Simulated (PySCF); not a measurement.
C7H6FNSi

```xyz
16

N     2.1008   -2.7011   -0.7442
C     2.1621   -1.6323   -0.3366
Si    2.2729    0.1106    0.3347
C     0.8977    1.1224   -0.4464
C    -0.4037    0.8612   -0.3813
C    -1.6374    1.5036   -0.8673
C    -2.4268    0.5612   -0.3036
C    -1.2761   -0.1854    0.2306
C    -1.0798   -1.2929    0.9245
F    -2.1048   -2.0523    1.3498
H     2.1424   -0.0047    1.7900
H     3.5787    0.6269   -0.0805
H     1.1868    2.0138   -0.9911
H    -1.8158    2.3883   -1.4479
H    -3.4840    0.3891   -0.2493
H    -0.1206   -1.6996    1.2070
```

Geometry: GFN2-xTB.

Method: PBE0/pcSseg-1, SCF density, gas phase, non-relativistic (PySCF).

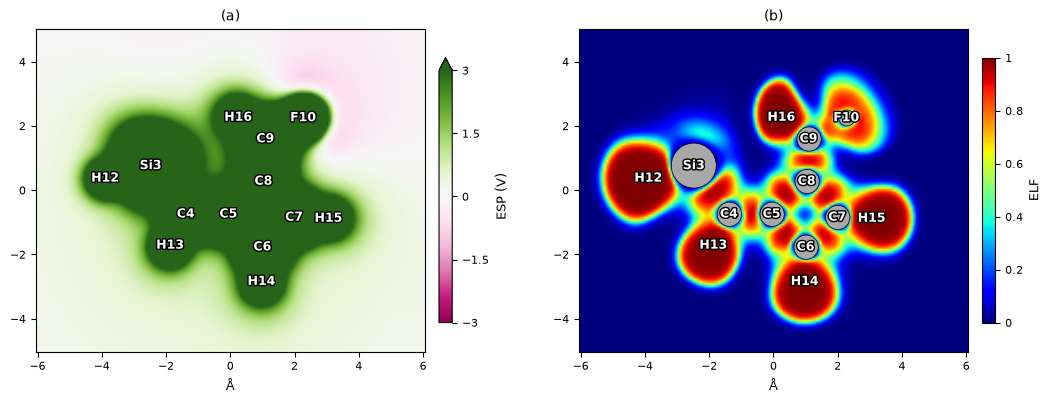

Figure 1. (a) molecular electrostatic potential; (b) ELF on the plane of atoms Si3, C4 and H13. Grey discs cover the atomic cores in the ELF map.

Read the bonding off the picture.

Atoms in the plane: Si, C, F and H.
C–C (1.32 Å): the ELF peaks at about 0.95 between the atoms: a short, multiple covalent bond.
C–F (1.34 Å): the ELF peaks at about 0.85 between the atoms (a shared but strongly polarised pair).
C–Si (1.88 Å): the ELF peaks at about 0.95 between the atoms; localised, covalent bonding.
C–H (1.07 Å): the ELF climbs to about 1 towards the hydrogen, as it does in any bond to H; a covalent bond by its length.
C–C (1.47 Å): the ELF peaks at about 0.95 between the atoms; localised, covalent bonding.
The ELF also peaks beside F10, away from the bonds: lone-pair regions.
In this plane, outside the dense part of the molecule, the potential is most negative (−0.8 V) near F10.

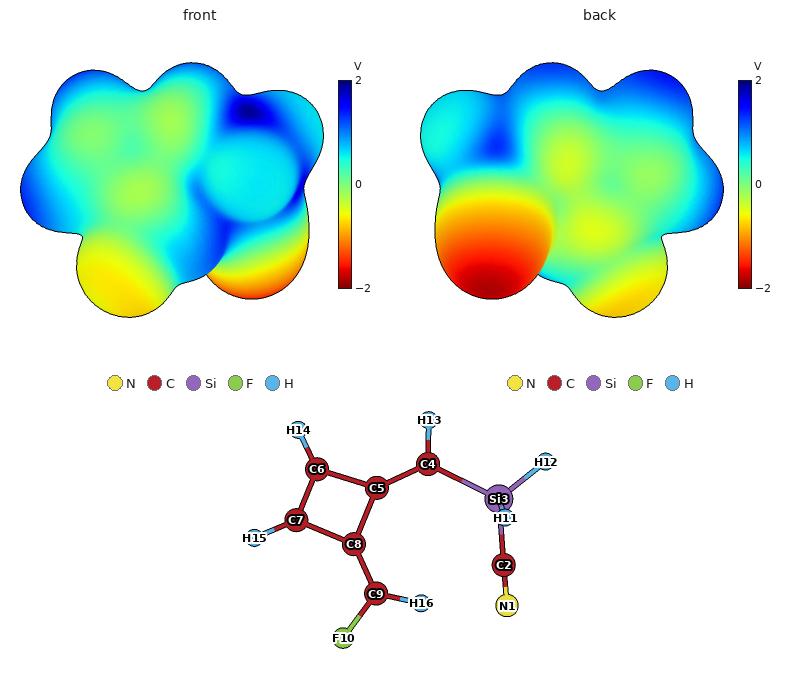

Figure 2. The electrostatic potential painted on the density surface at 0.002 e/bohr³, seen from the front and from behind; the colour scale runs from red (negative) to blue (positive). The bare structure is drawn below in the same view.

Where is the surface potential most negative and most positive?

The most negative region (about −1.8 V, or −42 kcal/mol for a unit charge) lies over N1, the most positive (about +1.8 V, or +42 kcal/mol for a unit charge) over Si3. N1 is a likely acceptor of a hydrogen bond.

What dipole moment does the calculation give?

Its dipole moment is 4.54 D.

Timing: the PBE0/pcSseg-1 NMR shielding run behind this (16 atoms in its input) needed 86 s on one thread of Arm Neoverse N1, with a peak memory of 0.93 GiB. The host was shared with other jobs.
